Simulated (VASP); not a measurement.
# Initial- and final-state core-level shifts of Mo20Se, part 4 of 4

Aim: how the core levels of Mo20Se differ from atom to atom, with and without the screening of the hole.

VASP 6.6.1, plane waves and PAW; the level of theory is named at each step.

Still holding for the runs below: This run has no spin polarisation, although Mo can carry a moment.

So far. Step 2 (Relaxation): The forces on the free atoms are under 0.05 eV/Å, while the fixed ones keep up to 1.4 eV/Å.

## (4) Core hole, atom Mo3

This step: final-state core hole with the electron kept at the Fermi level, PBE, no spin polarisation; plane waves and PAW (Mo_sv, Se, Mo_sv) (VASP 6.6.1).

System of this step: Mo20Se. The cell holds 21 atoms: 20 Mo and 1 Se. Its edges and angles: a = 6.320 Å, b = 6.320 Å, c = 22.870 Å, α = 90.0°, β = 90.0°, γ = 90.0°. It derives from Mo. Adsorbate: added Se, site hollow, coverage in monolayers 0.25, cell 2x2, faces one. Vacuum lies along c.

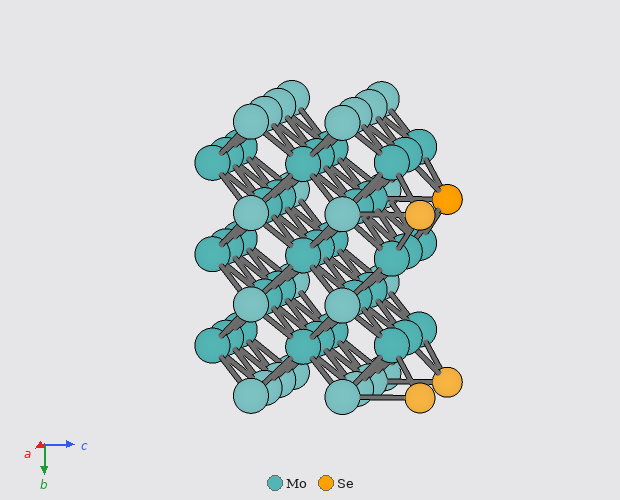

The cell of this step (molybdenum teal, selenium orange). Some periodic images of atoms are drawn too.

A core electron of Mo3 (3d) is moved to the Fermi level; this atom comes first in POSCAR as a species of its own.

INCAR reads:

```
SYSTEM = Mo20Se
PREC = Normal
ENCUT = 330
EDIFF = 1E-05
NELM = 120
ISMEAR = 0
SIGMA = 0.1
LREAL = Auto
ALGO = Fast
GGA = PE
NBANDS = 177
LASPH = .TRUE.
LWAVE = .FALSE.
LCHARG = .FALSE.
NCORE = 8
ICORELEVEL = 2
CLNT = 1
CLN = 3
CLL = 2
CLZ = 1
ISIF = 0
```

POSCAR reads:

```
Mo20Se
1.0
    6.3200000000      0.0000000000      0.0000000000
    0.0000000000      6.3200000000      0.0000000000
    0.0000000000      0.0000000000     22.8700000000
Mo Se Mo
1 1 19
Direct
    0.5135059174      0.9855879236      0.6007136275
    0.2503049297      0.2500000000      0.6545833953
    0.9860543503      0.9869482495      0.6006397458
    0.9860543503      0.5130517505      0.6006397458
    0.5135059174      0.5144120764      0.6007136275
    0.2499882951      0.2500000000      0.5364169186
    0.7500281223      0.2500000000      0.5363275838
    0.2498689584      0.7500000000      0.5363271930
    0.7500734511      0.7500000000      0.5338182031
    0.0000000000      0.0000000000      0.4661128120
    0.5000000000      0.0000000000      0.4661128120
    0.0000000000      0.5000000000      0.4661128120
    0.5000000000      0.5000000000      0.4661128120
    0.2500000000      0.2500000000      0.3970266720
    0.7500000000      0.2500000000      0.3970266720
    0.2500000000      0.7500000000      0.3970266720
    0.7500000000      0.7500000000      0.3970266720
    0.0000000000      0.0000000000      0.3279405330
    0.5000000000      0.0000000000      0.3279405330
    0.0000000000      0.5000000000      0.3279405330
    0.5000000000      0.5000000000      0.3279405330
```

KPOINTS reads:

```
Automatic mesh
0
Gamma
3 3 1
0 0 0
```

PAW data sets: Mo_sv, Se and Mo_sv (PBE family, release 64).

Started as:

```sh
$ mpirun -np 8 vasp_std
```

The log of the run:

```text
[banner, memory and clock lines left out]
running    8 mpi-ranks, on    1 nodes
 distrk:  each k-point on    8 cores,    1 groups
 distr:  one band on    8 cores,    1 groups

 POSCAR found type information on POSCAR MoSeMo
 POSCAR found :  3 types and      21 ions
 [... a notice as in an earlier step ...]

 LDA part: xc-table for (Slater+PW92), standard interpolation
 POSCAR, INCAR and KPOINTS ok, starting setup
 FFT: planning ... GRIDC
 FFT: planning ... GRID_SOFT
 FFT: planning ... GRID
 WAVECAR not read
 entering main loop
       N       E                     dE             d eps       ncg     rms          rms(c)
DAV:   1     0.192434667128E+04    0.19243E+04   -0.15775E+05  2530   0.105E+03
DAV:   2    -0.385319905680E+03   -0.23097E+04   -0.22234E+04  2051   0.369E+02
DAV:   3    -0.481399011085E+03   -0.96079E+02   -0.92031E+02  2340   0.601E+01
DAV:   4    -0.485301587472E+03   -0.39026E+01   -0.38188E+01  2308   0.913E+00
DAV:   5    -0.485482768032E+03   -0.18118E+00   -0.17969E+00  2404   0.156E+00    0.892E+01
RMM:   6    -0.553773443844E+03   -0.68291E+02   -0.27069E+02  2540   0.243E+01    0.506E+01
RMM:   7    -0.622632704687E+03   -0.68859E+02   -0.27016E+02  2392   0.231E+01    0.627E+01
RMM:   8    -0.470695329926E+03    0.15194E+03   -0.79157E+01  2250   0.139E+01    0.237E+01
RMM:   9    -0.460348256229E+03    0.10347E+02   -0.28231E+01  2258   0.900E+00    0.263E+01
RMM:  10    -0.457479917785E+03    0.28683E+01   -0.48142E+00  2525   0.329E+00    0.222E+01
RMM:  11    -0.457025661762E+03    0.45426E+00   -0.16032E+00  2494   0.182E+00    0.204E+01
RMM:  12    -0.456068220484E+03    0.95744E+00   -0.34012E+00  2657   0.304E+00    0.105E+01
RMM:  13    -0.455672730266E+03    0.39549E+00   -0.45600E+00  2731   0.336E+00    0.614E+00
RMM:  14    -0.455287066215E+03    0.38566E+00   -0.14396E+00  2568   0.194E+00    0.366E+00
RMM:  15    -0.455145085095E+03    0.14198E+00   -0.28591E-01  2250   0.100E+00    0.181E+00
RMM:  16    -0.455128346288E+03    0.16739E-01   -0.12409E-01  2263   0.663E-01    0.153E+00
RMM:  17    -0.455125022197E+03    0.33241E-02   -0.44739E-02  2470   0.355E-01    0.863E-01
RMM:  18    -0.455125024794E+03   -0.25975E-05   -0.20708E-02  2554   0.219E-01    0.494E-01
RMM:  19    -0.455123907337E+03    0.11175E-02   -0.94862E-03  2408   0.169E-01    0.262E-01
RMM:  20    -0.455124085781E+03   -0.17844E-03   -0.48560E-03  2568   0.105E-01    0.144E-01
RMM:  21    -0.455124457210E+03   -0.37143E-03   -0.22359E-03  2542   0.693E-02    0.910E-02
RMM:  22    -0.455124820061E+03   -0.36285E-03   -0.78844E-04  2352   0.387E-02    0.816E-02
RMM:  23    -0.455125175198E+03   -0.35514E-03   -0.53439E-04  2084   0.304E-02    0.397E-02
RMM:  24    -0.455125419300E+03   -0.24410E-03   -0.30130E-04  2021   0.222E-02    0.527E-02
RMM:  25    -0.455125651103E+03   -0.23180E-03   -0.15271E-04  1893   0.148E-02    0.178E-02
RMM:  26    -0.455125848402E+03   -0.19730E-03   -0.89568E-05  1800   0.107E-02    0.304E-02
RMM:  27    -0.455125917640E+03   -0.69238E-04   -0.37452E-05  1527   0.674E-03    0.132E-02
RMM:  28    -0.455125960355E+03   -0.42714E-04   -0.18606E-05  1421   0.475E-03    0.535E-03
RMM:  29    -0.455125989373E+03   -0.29018E-04   -0.10127E-05  1153   0.330E-03    0.320E-03
RMM:  30    -0.455126024792E+03   -0.35419E-04   -0.77599E-06  1093   0.271E-03    0.263E-03
RMM:  31    -0.455126049897E+03   -0.25105E-04   -0.52897E-06   979   0.237E-03    0.275E-03
RMM:  32    -0.455126072058E+03   -0.22161E-04   -0.26900E-06   949   0.224E-03    0.948E-04
RMM:  33    -0.455126091735E+03   -0.19677E-04   -0.24896E-06  1039   0.239E-03    0.208E-03
RMM:  34    -0.455126107073E+03   -0.15338E-04   -0.12092E-06   775   0.186E-03    0.807E-04
RMM:  35    -0.455126118869E+03   -0.11796E-04   -0.90763E-07   816   0.184E-03    0.728E-04
RMM:  36    -0.455126122076E+03   -0.32066E-05   -0.47646E-07   629   0.147E-03
   1 F= -.45512612E+03 E0= -.45505878E+03  d E =-.134688E+00
```

Elapsed: 48 s, on 8 MPI ranks of Intel Xeon Platinum 8559C (Emerald Rapids), shared host; peak memory 1.2 GiB; 6.3 min of CPU time.

OUTCAR, selected parts (step 4):

```text
 Subroutine GETGRP returns: Found  1 space group operations
 (whereof  1 operations were pure point group operations)

The static configuration has the point symmetry C_1 .

 Found      5 irreducible k-points:

   k-points           NKPTS =      5   k-points in BZ     NKDIM =      5   number of bands    NBANDS=    177

   NELECT =     287.0000    total number of electrons

 the core state eigenenergies are
   1-  1s -19857.9431  2s  -2836.0964  2p  -2539.7337  3s   -496.3041  3p   -398.9673
       3d   -242.2702
   2-  1s -12496.7323  2s  -1600.2116  2p  -1406.5636  3s   -206.8898  3p   -146.3601
       3d    -46.5410
   3-  1s -19814.1217  2s  -2794.1854  2p  -2497.1970  3s   -471.3823  3p   -374.0892
       3d   -215.9059
   4-  1s -19814.1181  2s  -2794.1887  2p  -2497.1997  3s   -471.3877  3p   -374.0947
       3d   -215.9116
   5-  1s -19814.1253  2s  -2794.1892  2p  -2497.2009  3s   -471.3858  3p   -374.0928
       3d   -215.9094
   6-  1s -19814.2155  2s  -2794.3706  2p  -2497.3742  3s   -471.5673  3p   -374.2744
       3d   -216.0963
   7-  1s -19814.1358  2s  -2794.3163  2p  -2497.3177  3s   -471.5173  3p   -374.2245
       3d   -216.0475
   8-  1s -19814.1372  2s  -2794.3178  2p  -2497.3192  3s   -471.5187  3p   -374.2258
       3d   -216.0489
   9-  1s -19813.9237  2s  -2794.1126  2p  -2497.1123  3s   -471.3477  3p   -374.0550
       3d   -215.8757
  10-  1s -19814.2581  2s  -2794.4339  2p  -2497.4357  3s   -471.6324  3p   -374.3396
       3d   -216.1625
  11-  1s -19814.2290  2s  -2794.3987  2p  -2497.4010  3s   -471.5992  3p   -374.3063
       3d   -216.1288
  12-  1s -19814.2042  2s  -2794.3800  2p  -2497.3818  3s   -471.5823  3p   -374.2895
       3d   -216.1121
  13-  1s -19814.2591  2s  -2794.4348  2p  -2497.4366  3s   -471.6332  3p   -374.3403
       3d   -216.1633
  14-  1s -19814.1167  2s  -2794.2893  2p  -2497.2918  3s   -471.4793  3p   -374.1865
       3d   -216.0099
  15-  1s -19814.0848  2s  -2794.2514  2p  -2497.2544  3s   -471.4430  3p   -374.1502
       3d   -215.9732
  16-  1s -19814.0848  2s  -2794.2515  2p  -2497.2544  3s   -471.4431  3p   -374.1502
       3d   -215.9732
  17-  1s -19814.0711  2s  -2794.2439  2p  -2497.2462  3s   -471.4377  3p   -374.1448
       3d   -215.9680
  18-  1s -19814.1766  2s  -2794.1960  2p  -2497.2126  3s   -471.3655  3p   -374.0724
       3d   -215.8887
  19-  1s -19814.1486  2s  -2794.1663  2p  -2497.1830  3s   -471.3367  3p   -374.0436
       3d   -215.8598
  20-  1s -19814.1645  2s  -2794.1831  2p  -2497.1998  3s   -471.3530  3p   -374.0599
       3d   -215.8761
  21-  1s -19814.1780  2s  -2794.1975  2p  -2497.2141  3s   -471.3669  3p   -374.0738
       3d   -215.8902

 E-fermi :   1.9260

 k-point     1 :       0.0000    0.0000    0.0000
  band No.  band energies     occupation
    ...
    141       1.7364      1.99266
    142       1.7440      1.98994
    143       1.8280      1.83415
    144       1.8758      1.52221
    145       1.9254      1.00654
    146       2.0261      0.15702
    147       2.3765      0.00000
    148       2.4033      0.00000
    149       2.4904      0.00000
    150       2.7050      0.00000
    ...

 k-point     2 :       0.3333    0.0000    0.0000
  band No.  band energies     occupation
    ...
    138       1.2184      2.00000
    139       1.4232      2.00000
    140       1.6257      1.99998
    141       1.8141      1.88647
    142       1.9012      1.27460
    143       1.9837      0.41433
    144       2.0599      0.05839
    145       2.0935      0.01783
    146       2.2034      0.00009
    147       2.2628      0.00000
    ...

 POSITION                                       TOTAL-FORCE (eV/Angst)
 -----------------------------------------------------------------------------------
      3.24536      6.22892     13.73832        -0.028303      0.022725     -0.468363
      1.58193      1.58000     14.97032        -0.026133      0.026177      0.004647
      6.23186      6.23751     13.73663         0.113213     -0.029496     -0.052175
      6.23186      3.24249     13.73663        -0.130839      0.122726     -0.158758
      3.24536      3.25108     13.73832         0.029261     -0.101928     -0.049818
      1.57993      1.58000     12.26785        -0.014956      0.019016      0.097583
      4.74018      1.58000     12.26581        -0.016500      0.055792      0.240383
      1.57917      4.74000     12.26580        -0.057662      0.019222      0.238665
      4.74046      4.74000     12.20842         0.036024     -0.031360      0.239908
      0.00000      0.00000     10.66000         0.022186     -0.037223     -0.155019
      3.16000      0.00000     10.66000        -0.047079      0.039644     -0.143339
      0.00000      3.16000     10.66000         0.077133     -0.081099     -0.332488
      3.16000      3.16000     10.66000         0.037503     -0.020162     -0.141808
      1.58000      1.58000      9.08000         0.011084     -0.008859     -0.736293
      4.74000      1.58000      9.08000        -0.027654     -0.018706     -0.936983
      1.58000      4.74000      9.08000         0.019674      0.029413     -0.936469
      4.74000      4.74000      9.08000         0.004679     -0.000313     -1.336208
      0.00000      0.00000      7.50000        -0.092801     -0.061312      1.165383
      3.16000      0.00000      7.50000         0.095170     -0.096762      1.188709
      0.00000      3.16000      7.50000        -0.063293      0.061504      1.112743
      3.16000      3.16000      7.50000         0.059293      0.091003      1.159699
 -----------------------------------------------------------------------------------
    total drift:                               -0.007617      0.002540      0.014624

  FREE ENERGIE OF THE ION-ELECTRON SYSTEM (eV)
  ---------------------------------------------------
  free  energy   TOTEN  =      -455.1261220758 eV

  energy  without entropy=     -454.9914342749  energy(sigma->0) =     -455.05877818

[... 4 parts as in an earlier step ...]

[... 5 further parts left out ...]
```

Numbers from this step:

* free energy (TOTEN): -455.1261 eV
* energy at zero smearing: -455.0588 eV
* Fermi energy: 1.926 eV

This is the reference for holes on Mo.

## (5) Core hole, atom Mo4

The same hole on the next atom.

INCAR is that of step 4.

Edit POSCAR of step 4 so:

```diff
@@ -8,6 +8,6 @@
 Direct
-    0.5135059174      0.9855879236      0.6007136275
+    0.9860543503      0.5130517505      0.6006397458
     0.2503049297      0.2500000000      0.6545833953
     0.9860543503      0.9869482495      0.6006397458
-    0.9860543503      0.5130517505      0.6006397458
+    0.5135059174      0.9855879236      0.6007136275
     0.5135059174      0.5144120764      0.6007136275
```

KPOINTS is that of step 4.

Started as:

```sh
$ mpirun -np 8 vasp_std
```

The log of the run:

```text
[... set-up lines as in an earlier step ...]
 entering main loop
       N       E                     dE             d eps       ncg     rms          rms(c)
DAV:   1     0.191586796835E+04    0.19159E+04   -0.15786E+05  2538   0.105E+03
DAV:   2    -0.385814895199E+03   -0.23017E+04   -0.22217E+04  2042   0.369E+02
DAV:   3    -0.481281437574E+03   -0.95467E+02   -0.91569E+02  2316   0.599E+01
DAV:   4    -0.485335429071E+03   -0.40540E+01   -0.39656E+01  2340   0.911E+00
[...]
RMM:  33    -0.455129033046E+03   -0.23500E-04   -0.26525E-06  1086   0.246E-03    0.823E-04
RMM:  34    -0.455129044718E+03   -0.11672E-04   -0.10256E-06   747   0.171E-03    0.173E-03
RMM:  35    -0.455129052581E+03   -0.78630E-05   -0.63472E-07   681   0.163E-03
   1 F= -.45512905E+03 E0= -.45506201E+03  d E =-.134092E+00
```

The job ended after 47 s (8 MPI ranks; peak memory 1.2 GiB; 6.2 min of CPU time).

Parts of OUTCAR (step 5):

```text
 POSITION                                       TOTAL-FORCE (eV/Angst)
 -----------------------------------------------------------------------------------
      6.23186      3.24249     13.73663         0.021773     -0.027665     -0.465179
      1.58193      1.58000     14.97032         0.025377     -0.025433      0.008683
      6.23186      6.23751     13.73663        -0.024242      0.114820     -0.053567
      3.24536      6.22892     13.73832         0.126923     -0.134735     -0.159239
      3.24536      3.25108     13.73832        -0.103942      0.023941     -0.051412
      1.57993      1.58000     12.26785         0.020996     -0.016988      0.098145
      4.74018      1.58000     12.26581         0.015947     -0.055238      0.235467
      1.57917      4.74000     12.26580         0.053600     -0.013206      0.236724
      4.74046      4.74000     12.20842        -0.030617      0.035160      0.239281
      0.00000      0.00000     10.66000        -0.041078      0.027134     -0.153322
      3.16000      0.00000     10.66000        -0.080493      0.076698     -0.320034
      0.00000      3.16000     10.66000         0.042837     -0.050287     -0.153581
      3.16000      3.16000     10.66000        -0.024999      0.041287     -0.140137
      1.58000      1.58000      9.08000        -0.006144      0.008422     -0.736984
[...]
-----------------------------------------------------------------------------------
    total drift:                               -0.003077     -0.002770      0.014490

  FREE ENERGIE OF THE ION-ELECTRON SYSTEM (eV)
  ---------------------------------------------------
  free  energy   TOTEN  =      -455.1290525806 eV

  energy  without entropy=     -454.9949601342  energy(sigma->0) =     -455.06200636

[... 2 parts as in an earlier step ...]

[... 1 further part left out ...]
[key lines of the parts left out:]
E-fermi :   1.9263
```

Against the hole on Mo3 the energy differs by -0.00 eV.

## (6) Core hole, atom Mo10

The same hole on the next atom.

INCAR is that of step 5.

Edit POSCAR of step 5 so:

```diff
@@ -8,3 +8,3 @@
 Direct
-    0.9860543503      0.5130517505      0.6006397458
+    0.0000000000      0.0000000000      0.4661128120
     0.2503049297      0.2500000000      0.6545833953
@@ -12,2 +12,3 @@
     0.5135059174      0.9855879236      0.6007136275
+    0.9860543503      0.5130517505      0.6006397458
     0.5135059174      0.5144120764      0.6007136275
@@ -17,3 +18,2 @@
     0.7500734511      0.7500000000      0.5338182031
-    0.0000000000      0.0000000000      0.4661128120
     0.5000000000      0.0000000000      0.4661128120
```

KPOINTS is that of step 5.

Started as:

```sh
$ mpirun -np 8 vasp_std
```

The log of the run:

```text
[... set-up lines as in an earlier step ...]
 entering main loop
       N       E                     dE             d eps       ncg     rms          rms(c)
DAV:   1     0.190914067283E+04    0.19091E+04   -0.15797E+05  2554   0.105E+03
DAV:   2    -0.387380243180E+03   -0.22965E+04   -0.22169E+04  2066   0.369E+02
DAV:   3    -0.481999609178E+03   -0.94619E+02   -0.90167E+02  2324   0.598E+01
DAV:   4    -0.486052559082E+03   -0.40529E+01   -0.39499E+01  2316   0.906E+00
[...]
RMM:  29    -0.454634615145E+03   -0.36443E-04   -0.79303E-06  1250   0.320E-03    0.312E-03
RMM:  30    -0.454634635532E+03   -0.20387E-04   -0.62568E-06  1106   0.255E-03    0.222E-03
RMM:  31    -0.454634643904E+03   -0.83720E-05   -0.23691E-06   882   0.200E-03
   1 F= -.45463464E+03 E0= -.45456072E+03  d E =-.147856E+00
```

Elapsed: 43 s, on 8 MPI ranks; peak memory 1.2 GiB; 5.6 min of CPU time.

OUTCAR, selected parts (step 6):

```text
 POSITION                                       TOTAL-FORCE (eV/Angst)
 -----------------------------------------------------------------------------------
      0.00000      0.00000     10.66000        -0.027713     -0.022610     -0.078344
      1.58193      1.58000     14.97032        -0.015700     -0.016809      0.003989
      6.23186      6.23751     13.73663         0.058848      0.073747     -0.119785
      3.24536      6.22892     13.73832         0.028287     -0.008434     -0.100265
      6.23186      3.24249     13.73663        -0.000362      0.016165     -0.104008
      3.24536      3.25108     13.73832         0.002026      0.018041      0.050867
      1.57993      1.58000     12.26785         0.042861      0.038420      0.063943
      4.74018      1.58000     12.26581        -0.030567      0.048993      0.015881
      1.57917      4.74000     12.26580         0.047179     -0.035467      0.015887
      4.74046      4.74000     12.20842        -0.057068     -0.060593     -0.017411
      3.16000      0.00000     10.66000        -0.016922     -0.026070     -0.131799
      0.00000      3.16000     10.66000        -0.022681     -0.020017     -0.145783
      3.16000      3.16000     10.66000        -0.029203     -0.024599     -0.217470
      1.58000      1.58000      9.08000         0.046528      0.044212     -0.713119
[...]
-----------------------------------------------------------------------------------
    total drift:                               -0.004924     -0.000002      0.020030

  FREE ENERGIE OF THE ION-ELECTRON SYSTEM (eV)
  ---------------------------------------------------
  free  energy   TOTEN  =      -454.6346439036 eV

  energy  without entropy=     -454.4867881933  energy(sigma->0) =     -454.56071605

[... 2 parts as in an earlier step ...]

[... 1 further part left out ...]
[key lines of the parts left out:]
E-fermi :   1.9409
```

Against the hole on Mo3 the energy differs by +0.50 eV.

## (7) Summary

This step: core-level shifts, PBE; plane waves and PAW (VASP 6.6.1).

This step runs nothing: it gathers the runs above.

A positive shift is a higher binding energy. Cost is wall time times ranks on a shared host. Core-level shifts:

| atom | region | shell | Kohn-Sham level below the Fermi level (eV) | initial-state shift (eV) | final-state shift (eV) | shifts are from | cost (core minutes) |
| --- | --- | --- | --- | --- | --- | --- | --- |
| Mo3 | layer 1 | 3d | 217.8 | 0 | 0 | Mo3 | 6.4 |
| Mo4 | layer 1 | 3d | 217.8 | -0.0027 | -0.003228 | Mo3 | 6.27 |
| Mo10 | layer 3 | 3d | 218.1 | 0.2962 | 0.4981 | Mo3 | 5.73 |

## (8) Results

```
Mo4 3d (layer 1), from Mo3  : initial state -0.00 eV, final state -0.00 eV
Mo10 3d (layer 3), from Mo3 : initial state +0.30 eV, final state +0.50 eV
```

What this shows: Against Mo3, Mo4 is shifted by -0.00 eV in the initial state and by -0.00 eV with the hole; against Mo3, Mo10 is shifted by +0.30 eV in the initial state and by +0.50 eV with the hole (energies extrapolated to zero smearing). Only these atoms were given a hole, so other sites aren't ranked. The difference of the two pictures holds the screening of the hole, but also the cell's limits: holes repeat 6.3 Å apart, and the electron from the core stays in the cell. Cell size, mesh and smearing weren't varied between the hole runs, and no dipole correction was applied to the slab. The other core electrons are frozen, spin-orbit splitting and multiplets are absent, and only shifts between atoms of one element are meaningful. Not tabulated here, as repeats of values shown or as unfit to read for their mesh, reference level or band range: core levels (core hole).

[Lines on the potential files, build, host, timing and source positions are cut from VASP's logs without a mark.]

[Logs are printed without paths, hosts, clocks, repeated set-up lines and the standing remarks that a program may print on its own settings, such as how far it seeks lower states.]

[Hosts, paths, dates, database ids (printed as entryN), source tags and the programs' standing remarks are cut or masked in the printed files.]
